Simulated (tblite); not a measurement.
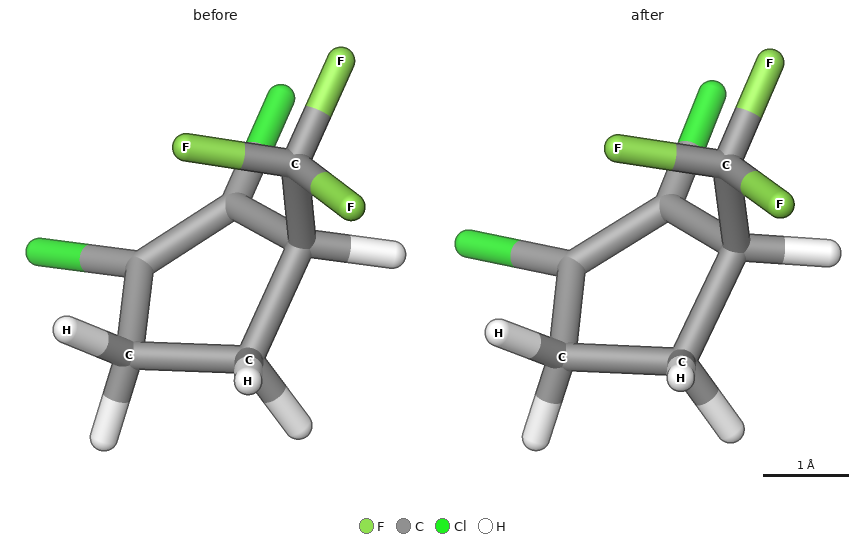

The structure of C6H5Cl2F3 before (left) and after (right) a relaxation, at one scale.

A stick model, seen from a free direction.

All numbers below come from GFN2-xTB geometry optimisation, gas phase in tblite. 

### Summarise the run.

The largest move after the best rigid fit is that of a Cl atom, 0.11 Å. Largest moves by element: Cl 0.11 Å, H 0.07 Å, C 0.06 Å, F 0.06 Å. Among the contacts that change: C–C 1.505 → 1.529 Å, C–F 1.365 → 1.344 Å, C–C 1.322 → 1.333 Å, C–C 1.499 → 1.510 Å. Among the angles between lasting bonds that change: C–C–H 108.8° → 113.4°, C–C–C 113.5° → 110.5°, C–C–H 109.4° → 106.6°. Over 39 geometry steps the energy falls by 1.88 kcal/mol.

The GFN2-xTB geometry optimisation behind this (16 atoms in its input) took 0.35 s of wall time on 2 threads of Intel Xeon Platinum 8488C, with a peak memory of 0.18 GiB. The host was shared, so the time is rough.
